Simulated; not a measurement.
# NbNiSn in the AlB2 type: lattice stability ahead of a resistivity run

The plan: relax NbNiSn in the AlB2 type, check its phonons, and, if the lattice is stable, compute its Eliashberg function and ρ(T).

Program: an electronic-structure code. Level of theory: DFT LDA, scalar-relativistic, plane waves, PAW; PAW set soft_1. Results are calculated unless marked as measured.

The structure was built from a prototype and need not be the compound's stable phase.

## 1. Set-up

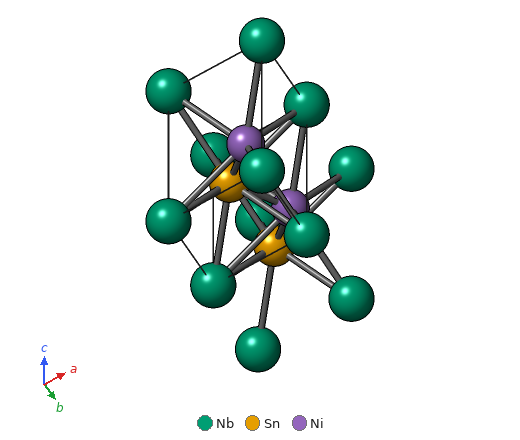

The starting structure, seen from a free direction (niobium teal, tin orange, nickel purple). 1×2×1 cells are drawn. Some periodic images of atoms are drawn too.

## 2. Quick single point

One cheap point first: pressure, gap and cost.

Input file input.yaml:

```yaml
crystal:
  lattice:
    - [3.94601, 0.0, 0.0]
    - [-1.97301, 3.41735, 0.0]
    - [0.0, 0.0, 4.14331]
  atoms:
    - { symbol: Nb, position: [0.0, 0.0, 0.0] }
    - { symbol: Sn, position: [0.33333333, 0.66666667, 0.5] }
    - { symbol: Ni, position: [0.66666667, 0.33333333, 0.5] }
kpoints:
  mp_grid: { grid: [6, 6, 4] }
hamiltonian:
  xc: lda
  pseudopotentials: { kind: paw, paw: { folder: soft_1 }, xc_functional: pbe }
scf:
  occupations: { method: gaussian, width: 0.1 }
output:
  forces: true
  stress: true
  eigenvalues: true
```

Started as:

```console
$ dft run input.yaml --threads 4 --pin off --max-ram 12288MiB --backend cpu --events-out ev --progress --plain --runs-dir out
```

Numbers of over 12 decimals in the logs are rounded to 6 here.

Log:

```text
[the first part of the log is left out]
Entropy (-TS):   -0.009980 eV (-3.327 meV/atom)
Fermi energy:    13.962119 eV
--- Per-component energies (eV) ---
  E_band       = -507.666192
  E_kinetic    = 881.680198
  E_local      = -5593.732492  (includes V_loc(G=0)·N_el)
  E_nonlocal   = 139.578501
  E_hartree    = 2771.324102
  E_xc         = -400.298446
  E_vxc        = -424.983323  (∫ρ·V_xc dr)
  E_paw        = -8793.815222  (= ΣΔE_a)
  E_vpaw       = -1052.853047  (= ΣTr[D̂ρ^β])
  E_aug_tail   = 0.001176  (compensation charges beyond the density's cutoff)
  E_ewald      = -5100.478459
  E_core_change = 1.284706  (= ΣΔE_core)
  E_smearing   = -0.009980  (= −TS)
  E_closure    = -0.000000  (closes the sum)
  Σ components = -16094.465917   (vs F -16094.465917, Δ=0.00e0)
--- Forces (eV/Å), atoms counted from 1 ---
  atom   1  Nb    -0.00000000     0.00000000     0.00000000
  atom   2  Sn    -0.00000000     0.00000000     0.00000000
  atom   3  Ni     0.00000000    -0.00000000    -0.00000000
  max |Σ_I F_I| component: 2.78e-16 eV/Å
--- Stress (GPa, compression-positive) ---
        1.233507       0.000000      -0.000000
       -0.000000       1.233507       0.000000
       -0.000000       0.000000     -24.486507
  P = ⅓ Tr σ = -7.3398 GPa (-73.398 kbar)
--- Band table (eV; the first three rows and the last of 21) ---
  k-point 0: bands = ["-88.0667", "-49.0274", "-49.0274", "-48.7146", "-41.3494", "-17.4380", "-17.3368", "-17.3368", "-6.7033", "-6.7033", "-6.6705", "-6.6081", "-6.6081", "3.9881", "10.9735", "10.9735", "11.4143", "12.2791", "12.2791", "13.5331", "13.5331", "13.6976", "13.7039", "14.9063", "14.9063", "18.7975", "19.5572"]
  k-point 1: bands = ["-88.0667", "-49.0274", "-49.0274", "-48.7147", "-41.3490", "-17.4507", "-17.3361", "-17.3361", "-6.7055", "-6.7055", "-6.6596", "-6.6090", "-6.6090", "4.4418", "10.3890", "10.8800", "10.8800", "12.1999", "12.1999", "12.8973", "13.8802", "13.8802", "14.2606", "14.8074", "14.8074", "18.8185", "18.8185"]
  k-point 2: bands = ["-88.0667", "-49.0274", "-49.0274", "-48.7147", "-41.3486", "-17.4633", "-17.3354", "-17.3354", "-6.7075", "-6.7075", "-6.6487", "-6.6101", "-6.6101", "5.0706", "9.0848", "10.8151", "10.8151", "12.0570", "12.0570", "12.8700", "14.5447", "14.5447", "14.5737", "14.5737", "14.6855", "17.9583", "17.9583"]
  k-point 20: bands = ["-88.0665", "-49.0281", "-49.0270", "-48.7147", "-41.3456", "-17.4531", "-17.3703", "-17.3700", "-6.7206", "-6.7052", "-6.6284", "-6.6118", "-6.6114", "6.7087", "9.5943", "10.7815", "11.4075", "12.0180", "12.2345", "12.3341", "12.7045", "13.1296", "13.1875", "15.1639", "16.6322", "17.2274", "17.2755"]
```

Wall time 2 s (4 threads of Arm Neoverse V2, shared host); peak memory 0.36 GiB.

This run has no spin polarisation, although Ni can carry a moment.

Numbers from this step:

```
pressure          : -7.340 GPa
volume per atom   : 18.62 Å³/atom
metallic on mesh  : yes
gap on the k-mesh : 0 eV
```

The start is at -7.3 GPa on this mesh and has no gap.

## 3. Relaxing cell and atoms

The structure is brought to rest under this functional.

input.yaml, as its differences from that of step 2:

```diff
@@ -10,3 +10,3 @@
 kpoints:
-  mp_grid: { grid: [6, 6, 4] }
+  mp_grid: { grid: [9, 9, 8] }
 hamiltonian:
@@ -20 +20,6 @@
   eigenvalues: true
+relax:
+  adjacent_minimum: "off"
+  f_tol: 0.005
+  max_steps: 80
+  cell: { stress_tol: 0.05 }
```

Log:

```text
[...]
Crystal: 3 atoms, lattice volume = 55.872 Å³
Basis set: ecut = 420 eV, 1105 PW (Γ)
Bands: 27, of which v1, the nominal top of the filled ones, is band 23 counted from 1 (22 counted from 0)
Symmetry: 12 space group operations
[...]
k-points: 60 of 648 (time reversal used)
[...]
SCF iter   1: F=—  HF=-16097.802681 eV  |F-HF|=—  |Δ(HF+E_count)|=         —  Δρ=1.55e-1  dr2=2.06e1  ethr=3.10e-3  ⟨swp⟩=5.9  Hψ=6688  notcnv=0
[...]
SCF iter  12: F=-16094.457785 eV  HF=-16094.457785 eV  |F-HF|=5.94e-9  |Δ(HF+E_count)|=   6.37e-9  Δρ=3.51e-6  dr2=8.03e-9  ethr=2.22e-10  ⟨swp⟩=4.2  Hψ=6917  notcnv=0
SCF 1 converged in 12 iterations: F = -16094.457785 eV  dr2 = 8.03e-9
[...]
relax step   1: F+E_penalty+E_count = -16094.45778478 eV  Δ(F+E_penalty+E_count) = +0.000e0 eV  max|allowed force component| = 1.542e-16 eV/Å  Δτ_max = 0.0000 Å  P = -7.257 GPa  Ω = 55.872 Å³  (12 SCF iters, dr2 threshold 1.00e-7 eV, accepted)
Crystal: 3 atoms, lattice volume = 53.508 Å³
Basis set: ecut = 420 eV, 1057 PW (Γ)
[...]
iter 1 solved again at ethr=3.97e-5 eV; its pass at ethr=3.10e-3 eV (dr2=1.78e-2 eV) is discarded
[...]
SCF iter   7: F=-16094.862178 eV  HF=-16094.862178 eV  |F-HF|=2.45e-8  |Δ(HF+E_count)|=   5.85e-8  Δρ=7.32e-6  dr2=2.46e-8  ethr=6.67e-10  ⟨swp⟩=6.8  Hψ=7456  notcnv=0
SCF 2 converged in 7 iterations: F = -16094.862178 eV  dr2 = 2.46e-8
relax step   2: F+E_penalty+E_count = -16094.86217757 eV  Δ(F+E_penalty+E_count) = -4.044e-1 eV  max|allowed force component| = 1.665e-16 eV/Å  Δτ_max = 0.0000 Å  P = -4.601 GPa  Ω = 53.508 Å³  energy of the carried Pulay correction = +3.699e-4 eV  (7 SCF iters, dr2 threshold 3.00e-7 eV, accepted)
Crystal: 3 atoms, lattice volume = 51.889 Å³
Basis set: ecut = 420 eV, 1009 PW (Γ)
[...]
SCF iter   7: F=-16095.219634 eV  HF=-16095.219634 eV  |F-HF|=6.16e-8  |Δ(HF+E_count)|=   4.89e-7  Δρ=1.27e-5  dr2=8.31e-8  ethr=6.67e-10  ⟨swp⟩=6.1  Hψ=9208  notcnv=0
SCF 3 converged in 7 iterations: F = -16095.219634 eV  dr2 = 8.31e-8
relax step   3: F+E_penalty+E_count = -16095.21963406 eV  Δ(F+E_penalty+E_count) = -3.575e-1 eV  max|allowed force component| = 2.035e-16 eV/Å  Δτ_max = 0.0000 Å  P = -3.583 GPa  Ω = 51.889 Å³  energy of the carried Pulay correction = +6.362e-4 eV  (7 SCF iters, dr2 threshold 3.00e-7 eV, accepted)
[... from here on, the SCF cycles and remarks between the steps are left out ...]
relax step   4: F+E_penalty+E_count = -16095.49492994 eV  Δ(F+E_penalty+E_count) = -2.753e-1 eV  max|allowed force component| = 2.035e-16 eV/Å  Δτ_max = 0.0000 Å  P = -0.819 GPa  Ω = 49.965 Å³  energy of the carried Pulay correction = +9.603e-4 eV  (7 SCF iters, dr2 threshold 3.00e-7 eV, accepted)
relax step   5: F+E_penalty+E_count = -16095.75531014 eV  Δ(F+E_penalty+E_count) = -2.604e-1 eV  max|allowed force component| = 1.634e-16 eV/Å  Δτ_max = 0.0000 Å  P = -1.392 GPa  Ω = 49.048 Å³  energy of the carried Pulay correction = +1.125e-3 eV  (7 SCF iters, dr2 threshold 3.00e-7 eV, accepted)
relax step   6: F+E_penalty+E_count = -16095.93398760 eV  Δ(F+E_penalty+E_count) = -1.787e-1 eV  max|allowed force component| = 2.498e-16 eV/Å  Δτ_max = 0.0000 Å  P = +2.542 GPa  Ω = 47.229 Å³  energy of the carried Pulay correction = +1.448e-3 eV  (7 SCF iters, dr2 threshold 3.00e-7 eV, accepted)
relax step   7: F+E_penalty+E_count = -16095.96500144 eV  Δ(F+E_penalty+E_count) = -3.101e-2 eV  max|allowed force component| = 9.869e-17 eV/Å  Δτ_max = 0.0000 Å  P = -1.601 GPa  Ω = 47.712 Å³  energy of the carried Pulay correction = +1.378e-3 eV  (7 SCF iters, dr2 threshold 3.00e-7 eV, accepted)
relax step   8: F+E_penalty+E_count = -16095.99353078 eV  Δ(F+E_penalty+E_count) = -2.853e-2 eV  max|allowed force component| = 3.146e-16 eV/Å  Δτ_max = 0.0000 Å  P = -0.765 GPa  Ω = 47.673 Å³  energy of the carried Pulay correction = +1.379e-3 eV  (8 SCF iters, dr2 threshold 3.00e-7 eV, accepted)
relax step   9: F+E_penalty+E_count = -16095.99459498 eV  Δ(F+E_penalty+E_count) = -1.064e-3 eV  max|allowed force component| = 2.529e-16 eV/Å  Δτ_max = 0.0000 Å  P = +0.042 GPa  Ω = 47.435 Å³  energy of the carried Pulay correction = +1.421e-3 eV  (6 SCF iters, dr2 threshold 3.00e-7 eV, accepted)
relax step  10: F+E_penalty+E_count = -16095.99459915 eV  Δ(F+E_penalty+E_count) = -4.170e-6 eV  max|allowed force component| = 1.241e-16 eV/Å  Δτ_max = 0.0000 Å  P = +0.003 GPa  Ω = 47.443 Å³  energy of the carried Pulay correction = +1.420e-3 eV  (6 SCF iters, dr2 threshold 1.27e-8 eV, accepted)
relax step  11: F+E_penalty+E_count = -16095.99726999 eV  Δ(F+E_penalty+E_count) = -2.671e-3 eV  max|allowed force component| = 1.974e-16 eV/Å  Δτ_max = 0.0000 Å  P = +0.158 GPa  Ω = 47.443 Å³  stress off target by 2.40e-1 GPa  SCF on the basis re-selected at this cell (its energy is not comparable with the rows above)  (8 SCF iters)
relax step  12: F+E_penalty+E_count = -16095.99731613 eV  Δ(F+E_penalty+E_count) = -4.614e-5 eV  max|allowed force component| = 9.252e-17 eV/Å  Δτ_max = 0.0000 Å  P = +0.002 GPa  Ω = 47.477 Å³  energy of the carried Pulay correction = -6.447e-6 eV  (6 SCF iters, dr2 threshold 1.44e-7 eV, accepted)
[...]
SCF iter   1: F=—  HF=-16095.997299 eV  |F-HF|=—  |Δ(HF+E_count)|=         —  Δρ=1.67e-6  dr2=1.23e-9  ethr=6.48e-8  ⟨swp⟩=3.8  Hψ=11560  notcnv=0
eigensolver tolerance schedule: the retry pair's looser diagonalisation over-reported the residual by 23694.12 of it (diagonalisation noise at 0.98 of the residual, at the tolerance the schedule requests for it); recorded, not acted on — ethr = c·dr2/N_el stays at c = 1.0e-1
[...]
SCF iter   2: F=—  HF=-16095.997322 eV  |F-HF|=—  |Δ(HF+E_count)|=   2.26e-5  Δρ=2.48e-6  dr2=1.72e-9  ethr=2.74e-12  ⟨swp⟩=3.2  Hψ=4109  notcnv=0
[...]
SCF iter   9: F=-16095.997322 eV  HF=-16095.997322 eV  |F-HF|=1.82e-12  |Δ(HF+E_count)|=  3.64e-12  Δρ=1.53e-9  dr2=4.17e-16  ethr=1.00e-12  ⟨swp⟩=3.0  Hψ=5451  notcnv=0
SCF 13 converged in 9 iterations: F = -16095.997322 eV  dr2 = 4.17e-16
relax step  13: F+E_penalty+E_count = -16095.99732162 eV  Δ(F+E_penalty+E_count) = -5.488e-6 eV  max|allowed force component| = 9.869e-17 eV/Å  Δτ_max = 0.0000 Å  P = +0.002 GPa  Ω = 47.477 Å³  stress off target by 5.73e-3 GPa  SCF on the basis re-selected at this cell (its energy is not comparable with the rows above)  (9 SCF iters)
[...]
SCF converged after 9 iterations
Free energy (F): -16095.997322 eV
[...]
Internal energy: -16095.984607 eV  (E = F + TS)
E sigma→0 (E₀):  -16095.990964 eV
Entropy (-TS):   -0.012715 eV (-4.238 meV/atom)
Fermi energy:    17.598953 eV
[...]
--- Stress (GPa, compression-positive) ---
        0.005572      -0.000000      -0.000000
       -0.000000       0.005572      -0.000000
       -0.000000      -0.000000      -0.005730
  P = ⅓ Tr σ = 0.0018 GPa (0.018 kbar)
--- Band table (eV; the first three rows and the last of 60) ---
  k-point 0: bands = [... 19 lower, 15.9276, 15.9276, 16.0575, 19.3871, 19.3871, 19.6940, 21.6457, 21.6457]
  k-point 1: bands = [... 19 lower, 16.1670, 16.1670, 16.3963, 18.7286, 18.7286, 19.8039, 21.2729, 22.5997]
  k-point 2: bands = [... 19 lower, 16.6599, 16.6599, 16.9887, 17.9795, 17.9795, 19.6608, 20.1884, 22.6010]
  k-point 59: bands = [... 19 lower, 15.7936, 16.0646, 16.3062, 16.9222, 19.3502, 20.0007, 20.2459, 20.2776]
--- Relaxed structure (11 steps of the walk, 11 accepted, 2 SCFs on fresh bases) ---
  F+E_penalty+E_count = -16095.99732162 eV   max|allowed force component| = 9.869e-17 eV/Å   (the final SCF, on the basis selected at the relaxed cell)
  cell:  # Å, volume = 47.4773 Å³
    - [4.272697, 3.1257410459560983e-6, -1.4050830731985482e-17]
    - [-2.136351, 3.700263, 7.025424267909018e-18]
    - [-1.47533594870774e-17, 0, 3.002973]
  atoms:
    - { symbol: Nb, position: [0, 0, 0] }
    - { symbol: Sn, position: [0.333333, 0.666667, 0.5] }
    - { symbol: Ni, position: [0.666667, 0.333333, 0.5] }
```

The job ended after 40 s (4 threads; peak memory 0.47 GiB).

The steps of the relaxation:

```csv
step,energy less that of the first step (eV),largest force component (eV/Å),pressure (GPa),volume (Å³)
1,0.0000,0.0000,-7.26,55.87
2,-0.4044,0.0000,-4.60,53.51
3,-0.7618,0.0000,-3.58,51.89
4,-1.0371,0.0000,-0.82,49.96
5,-1.2975,0.0000,-1.39,49.05
6,-1.4762,0.0000,2.54,47.23
7,-1.5072,0.0000,-1.60,47.71
8,-1.5357,0.0000,-0.77,47.67
9,-1.5368,0.0000,0.04,47.44
10,-1.5368,0.0000,0.00,47.44
11*,-1.5395,0.0000,0.16,47.44
12,-1.5395,0.0000,0.00,47.48
13*,-1.5395,0.0000,0.00,47.48
```

Relaxation steps marked * repeat the geometry before them on a plane-wave basis chosen anew for their cell, so energy and pressure can jump there.

The run keeps the 12 symmetry operations that it works with, so distortions that break them were not tested.

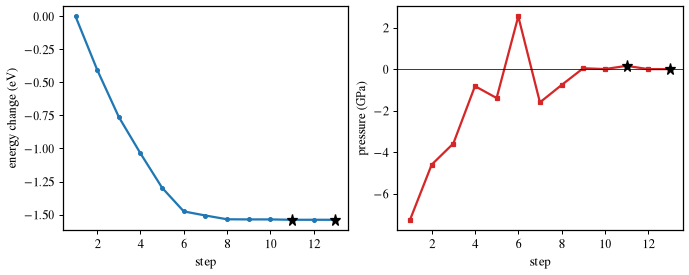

Energy and pressure along the relaxation. Stars mark steps on a basis chosen anew.

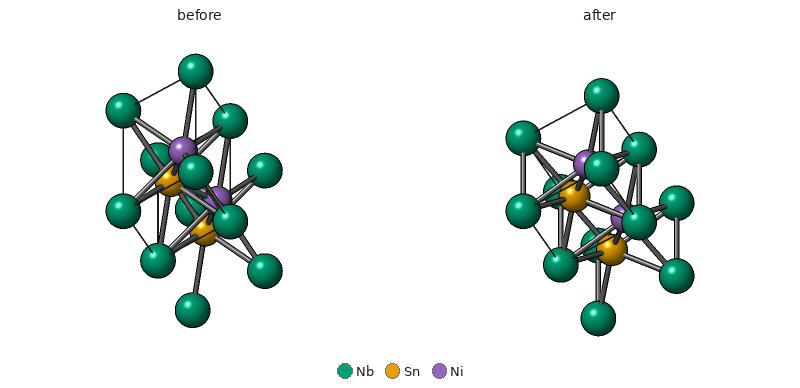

Before and after, at one scale.

```csv
cell as run,before,after,change
a (Å),3.946,4.273,+8.3 %
b (Å),3.946,4.273,+8.3 %
c (Å),4.143,3.003,-27.5 %
volume (Å³/atom),18.62,15.83,-15.0 %
```

The relaxed structure:

```
Nb Sn Ni
1.0
     4.27270    0.00000    0.00000
    -2.13635    3.70026    0.00000
     0.00000    0.00000    3.00297
Nb Sn Ni
1 1 1
Direct
  0.00000 0.00000 0.00000
  0.33333 0.66667 0.50000
  0.66667 0.33333 0.50000
```

Numbers from this step:

```
pressure        : 0.001805 GPa
volume per atom : 15.83 Å³/atom
```

The largest force is now zero by symmetry and the largest stress component 0.0057 GPa.

## 4. Relaxing cell and atoms

The cell moved far, so the relaxation is started again from the new cell to confirm it.

input.yaml, the sections that differ from step 3:

```yaml
crystal:
  lattice:
    - [4.2726972794, 3.1257e-06, 0.0]
    - [-2.1363513467, 3.7002628238, 0.0]
    - [0.0, 0.0, 3.0029730519]
  atoms:
    - { symbol: Nb, position: [0.0, 0.0, 0.0] }
    - { symbol: Sn, position: [0.3333333333, 0.6666666667, 0.5] }
    - { symbol: Ni, position: [0.6666666667, 0.3333333333, 0.5] }
kpoints:
  mp_grid: { grid: [9, 9, 10] }
# hamiltonian, scf, output, relax: as in step 3
```

Log:

```text
[the first part of the log is left out]
  E_paw        = -8792.196737  (= ΣΔE_a)
  E_vpaw       = -1049.841705  (= ΣTr[D̂ρ^β])
  E_aug_tail   = 0.001125  (compensation charges beyond the density's cutoff)
  E_ewald      = -5606.512717
  E_core_change = 1.284706  (= ΣΔE_core)
  E_smearing   = -0.013610  (= −TS)
  E_closure    = 0.000000  (closes the sum)
  Σ components = -16095.996802   (vs F -16095.996802, Δ=0.00e0)
[...]
--- Stress (GPa, compression-positive) ---
       -0.021973       0.000000       0.000000
       -0.000000      -0.021973       0.000000
        0.000000       0.000000      -0.008031
  P = ⅓ Tr σ = -0.0173 GPa (-0.173 kbar)
--- Band table (eV; the first three rows and the last of 72) ---
[...]
--- Relaxed structure (1 steps of the walk, 1 accepted, 1 SCFs on fresh bases) ---
[...]
cell:  # Å, volume = 47.4773 Å³
    - [4.272697, 3.1257371788962587e-6, 0.0]
    - [-2.136351, 3.700263, 0.0]
    - [0.0, 0.0, 3.0029730519]
  atoms:
    - { symbol: Nb, position: [0.0, 0.0, 0.0] }
    - { symbol: Sn, position: [0.333333, 0.666667, 0.5] }
    - { symbol: Ni, position: [0.666667, 0.333333, 0.5] }
```

Elapsed: 6.7 s, on 4 threads; peak memory 0.45 GiB.

Little changed from the start: no atom moved by 0.005 Å and no cell edge by 0.1 %.

Numbers from this step:

```yaml
pressure: -0.01733 GPa
```

The largest force is now zero by symmetry and the largest stress component 0.022 GPa.

## 5. Relaxing tightly for phonons

No force is left; the cell is relaxed once more with another smearing and tight thresholds.

input.yaml, as its differences from that of step 4:

```diff
@@ -15,3 +15,3 @@
 scf:
-  occupations: { method: gaussian, width: 0.1 }
+  occupations: { method: methfessel_paxton, width: 0.2 }
 output:
@@ -22,4 +22,4 @@
   adjacent_minimum: "off"
-  f_tol: 0.005
-  max_steps: 80
-  cell: { stress_tol: 0.05 }
+  f_tol: 0.001
+  max_steps: 60
+  cell: { stress_tol: 0.01 }
```

Log:

```text
[the first part of the log is left out]
  E_paw        = -8792.206067  (= ΣΔE_a)
  E_vpaw       = -1049.860208  (= ΣTr[D̂ρ^β])
  E_aug_tail   = 0.001124  (compensation charges beyond the density's cutoff)
  E_ewald      = -5606.146383
  E_core_change = 1.284706  (= ΣΔE_core)
  E_smearing   = -0.002391  (= −TS)
  E_closure    = -0.000000  (closes the sum)
  Σ components = -16095.991069   (vs F -16095.991069, Δ=0.00e0)
[...]
--- Stress (GPa, compression-positive) ---
       -0.000218       0.000000       0.000000
        0.000000      -0.000218       0.000000
        0.000000       0.000000       0.000258
  P = ⅓ Tr σ = -0.0001 GPa (-0.001 kbar)
--- Band table (eV; the first three rows and the last of 72) ---
[...]
--- Relaxed structure (4 steps of the walk, 4 accepted, 1 SCFs on fresh bases) ---
[...]
cell:  # Å, volume = 47.4737 Å³
    - [4.270132, 3.1238602738463478e-6, 0.0]
    - [-2.135069, 3.698041, 0.0]
    - [0.0, 0.0, 3.006354]
  atoms:
    - { symbol: Nb, position: [0, 0, 0.0] }
    - { symbol: Sn, position: [0.333333, 0.666667, 0.5] }
    - { symbol: Ni, position: [0.666667, 0.333333, 0.5] }
```

Elapsed: 14 s, on 4 threads; peak memory 0.46 GiB; 48 s of CPU time.

The steps of the relaxation:

```csv
step,energy less that of the first step (eV),largest force component (eV/Å),pressure (GPa),volume (Å³)
1,0.0000,0.0000,-0.04,47.48
2,0.0000,0.0000,-0.10,47.50
3,0.0000,0.0000,0.07,47.46
4,0.0000,0.0000,0.00,47.47
5,0.0000,0.0000,0.00,47.47
```

The log counts 1 steps on a newly chosen plane-wave basis, not all of them marked here; energy and pressure can jump at such steps.

```csv
"conventional cell, symmetrised",before,after,change
a (Å),4.273,4.270,-0.1 %
b (Å),4.273,4.270,-0.1 %
c (Å),3.003,3.006,+0.1 %
volume (Å³/atom),15.83,15.82,-0.0 %
```

Final coordinates:

```xyz
3
Lattice="4.2701 0.0000 0.0000 -2.1351 3.6980 0.0000 0.0000 0.0000 3.0064" Properties=species:S:1:pos:R:3 pbc="T T T"
Nb    0.0000    0.0000    0.0000
Sn    0.0000    2.4654    1.5032
Ni    2.1351    1.2327    1.5032
```

Numbers from this step:

| Property | Result |
| --- | --- |
| pressure | -5.97e-5 GPa |
| volume per atom | 15.82 Å³/atom |

The largest force is now zero by symmetry and the largest stress component 2.6e-4 GPa, small enough for phonons.

(Continued in part 2 of 2.)

[Logs are printed without paths, hosts, clocks, repeated set-up lines and the standing remarks that a program may print on its own settings, such as how far it seeks lower states.]

[Hosts, paths, dates, database ids (printed as entryN), source tags and the programs' standing remarks are cut or masked in the printed files.]
